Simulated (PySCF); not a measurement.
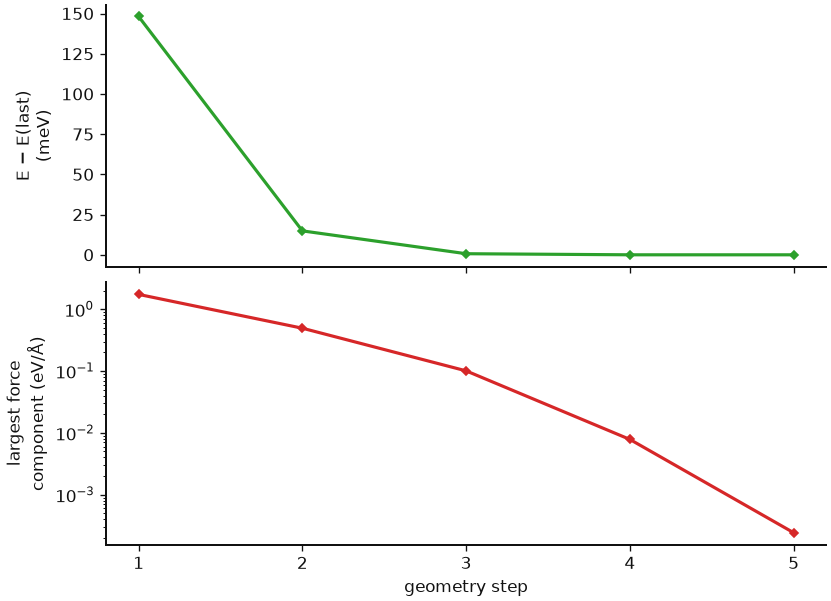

History of a geometry optimisation. The start has point group D∞h, which is kept. A held symmetry can leave a saddle point.

- system: CrS2- molecule (charge −1), multiplicity 4
- method: PySCF, UKS-based B3LYP, Cr def2-SVPD, S def2-SVPD; non-relativistic Hamiltonian; density fitting

How did the optimisation end?

The optimisation met its thresholds at geometry 5, counting the start as the first. The energy fell by about 150 meV from the first step to the last. The largest force component goes from about 1.7 eV/Å at the start to 2.4 × 10⁻⁴ eV/Å at the end.

Cost: the PySCF run behind this (3 atoms in its input) took 5.5 s of wall time on 4 threads (processor not recorded).
